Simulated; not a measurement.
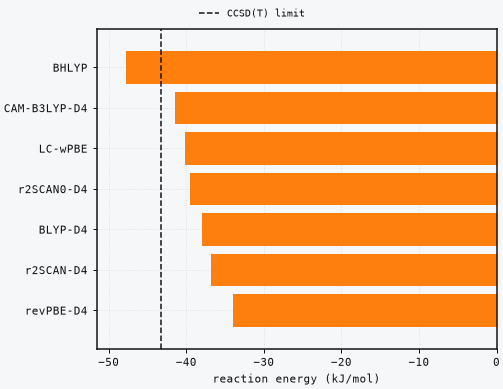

Electronic reaction energy of CH₇BFPSi (BP[SiH](C)F) + HBr (Br) → BH₂Br (BBr) + CH₆FPSi (C[SiH](F)P) (SMILES in brackets) at several levels (functionals in def2-TZVPP unless a basis is named), isolated molecules at PBE0-D4 triple-zeta geometries, minima by their frequencies, no zero-point or thermal terms. The line is frozen-core CCSD(T) at the basis limit (MP2 extrapolated from triple and quadruple zeta, plus CCSD(T) less MP2 in a smaller set). No dispersion term is added to BHLYP and LC-wPBE.

Which level comes closest to the line (CCSD(T) limit), and which misses most?

Closest CAM-B3LYP-D4 (−41.5 kJ/mol), against −43.3 kJ/mol; farthest revPBE-D4 (−34.0 kJ/mol).

Give the values.

```csv
level,kJ/mol,less CCSD(T) limit
BHLYP,−47.8,−4.5
CAM-B3LYP-D4,−41.5,1.8
LC-wPBE,−40.2,3.1
r2SCAN0-D4,−39.5,3.8
BLYP-D4,−38.0,5.2
r2SCAN-D4,−36.9,6.4
revPBE-D4,−34.0,9.3
CCSD(T) limit,−43.3,0.0
```

Known limits of this run: no scalar relativity up to krypton; outer-core shells are correlated without core-valence functions, which makes the correlated values less sure; one conformer of each flexible molecule.
